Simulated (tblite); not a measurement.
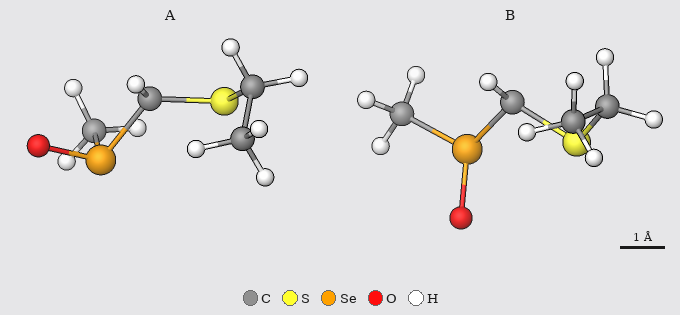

Two geometries of C4H9OSSe (multiplicity 2), drawn at one scale. One is the start of a relaxation, the other its converged end. A ball-and-stick model, seen from a free direction.

Level of theory: GFN2-xTB geometry optimisation, gas phase in tblite 0.8.0. 

**Which one is relaxed?**

Structure A is the relaxed one. The O atom moves most after the best rigid fit: 2.77 Å. By element the largest moves are O 2.77 Å, H 1.85 Å, Se 1.13 Å, S 1.02 Å, C 0.84 Å. Near-neighbour distances that change, for instance: C–Se 1.892 → 1.973 Å, C–S 1.794 → 1.718 Å, C–H 1.129 → 1.090 Å, C–H 1.114 → 1.085 Å. Among the angles between lasting bonds that change: C–Se–C 117.5° → 97.1°, C–Se–O 116.4° → 103.4°, C–Se–O 116.9° → 104.3°. Among other motions, groups turn about C–S by about 35°, C–C by about 30°. After 157 geometry steps the energy has fallen by 1.871 eV. Cost: 1.2 s on 1 thread of Arm Neoverse V1, on a shared host.
